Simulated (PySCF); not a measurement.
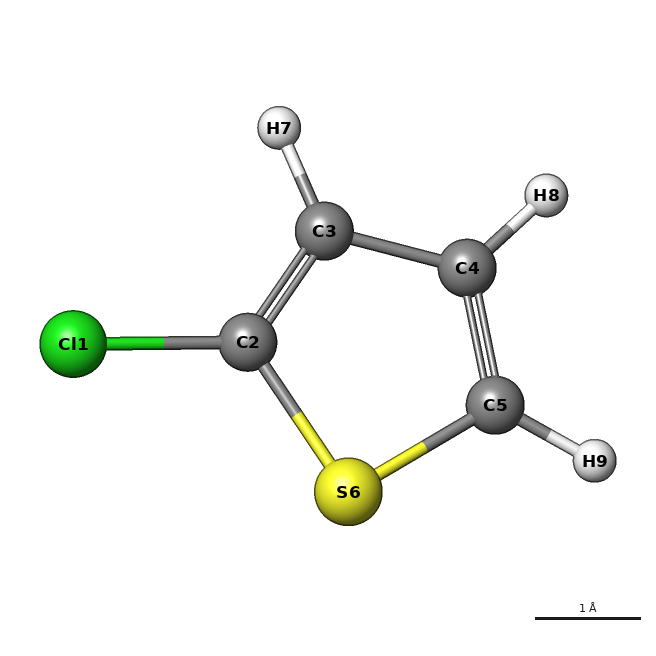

The atoms are numbered. Computed geometry: PBE0-D3(BJ)/def2-SVP optimisation. No frequency run is at hand to confirm it as a minimum.

Give the bond lengths.

```tsv
bond	length (Å)	order
Cl1–C2	1.711	single
C2–C3	1.370	aromatic
C2–S6	1.728	aromatic
C3–C4	1.424	aromatic
C3–H7	1.090	single
C4–C5	1.369	aromatic
C4–H8	1.091	single
C5–S6	1.720	aromatic
C5–H9	1.089	single
```

Timing: the PBE0-D3(BJ)/def2-SVP geometry optimisation behind this (9 atoms in its input) took 53 s of wall time on one thread of Arm Neoverse N1, with a peak memory of 0.43 GiB. The host was shared with other jobs.
